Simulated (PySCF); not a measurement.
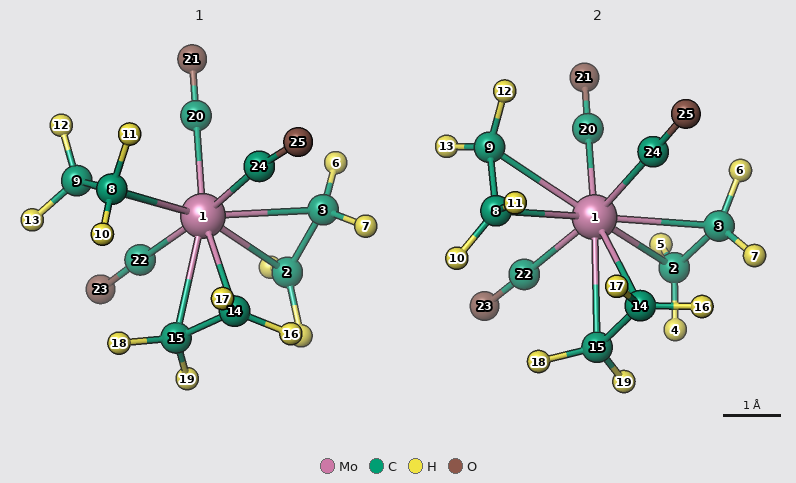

Two geometries of C$_{9}$H$_{12}$MoO$_{3}$, drawn at one scale. One is the start of a relaxation, the other its converged end. The picture is a ball-and-stick view, seen at a tilt.

These are results of PBE0-D3(BJ)/def2-SVP geometry optimisation, gas phase in PySCF 2.14.0, density-fitted response routines, not measurements. 

Question: Which of the two is the end point?

Answer: Structure 2 is the relaxed one. The start comes from GFN2-xTB. Its atoms were then displaced at random by about 0.03 Å. The atom that moves furthest after the best rigid fit is H13 (1.37 Å). By element the largest moves are H 1.37 Å, C 0.67 Å, O 0.57 Å, Mo 0.13 Å. Some distances before and after: Mo1–C14 2.221 → 2.438 Å, Mo1–C24 1.870 → 2.034 Å, Mo1–C15 2.296 → 2.437 Å, C2–H4 1.199 → 1.093 Å. Among the angles between lasting bonds that change: C2–C3–H7 113.0° → 119.7°, Mo1–C9–H13 118.5° → 112.1°, Mo1–C3–H6 116.9° → 110.6°. After 39 geometry steps the energy has fallen by 1.972 eV.

Timing: the PBE0-D3(BJ)/def2-SVP geometry optimisation behind this (25 atoms in its input) took 18 min (wall time) on 2 threads of AMD EPYC 9R45, with a peak memory of 2 GiB. The host was shared with other jobs, which can slow a run.
